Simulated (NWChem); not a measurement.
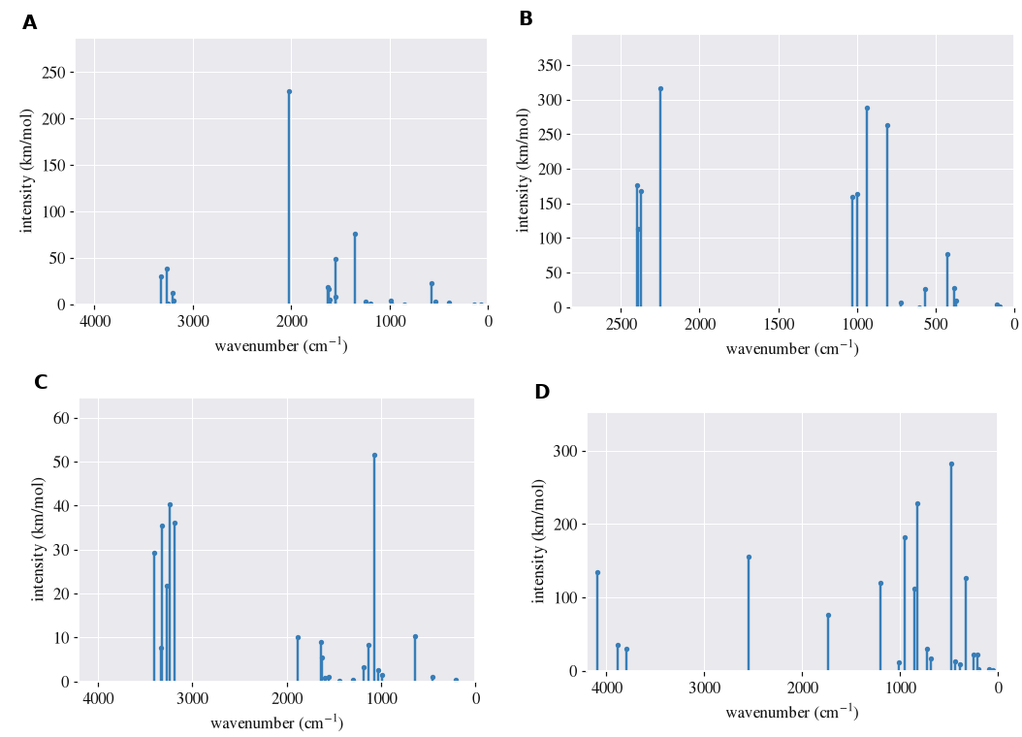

Unscaled harmonic wavenumbers and double-harmonic intensities, HF/6-31G(d), NWChem 7.3.0, at a geometry relaxed at this level, isolated molecule. Modes within 2 cm⁻¹ of each other count as one line, with their intensities summed.

Question: Which panel belongs to which molecule?
1. C₃H₆O, SMILES CC(C)=O
2. C₃H₆, SMILES C=CC
3. AlPNH₄OF (trivalent P–OH tautomer), SMILES [NH2][Al]([F])[PH]O, singlet
4. GeSiH₅Cl, SMILES [SiH3][GeH2][Cl], singlet

Answer: A: 1 (most intense lines at 2024.9, 1352.8 and 1555.0 cm⁻¹)
B: 4 (most intense lines at 2248.1, 933.9 and 806.8 cm⁻¹)
C: 2 (most intense lines at 1068.1, 3238.2 and 3190.8 cm⁻¹)
D: 3 (most intense lines at 481.1, 823.9 and 954.3 cm⁻¹)

Limits of at least one run: Hartree-Fock puts harmonic wavenumbers well above measured bands, often by about a tenth and by far more where static correlation matters; double-zeta basis; one conformer of a flexible molecule.

Cost: 4 timed runs behind this (inputs of 8 to 10 atoms) took 22 s to 8 min of wall time each, on one thread of various AMD EPYC and Intel Xeon processors. Launch command of the longest: `nwchem work.nw > work.out`. The hosts were shared, so the times are rough.
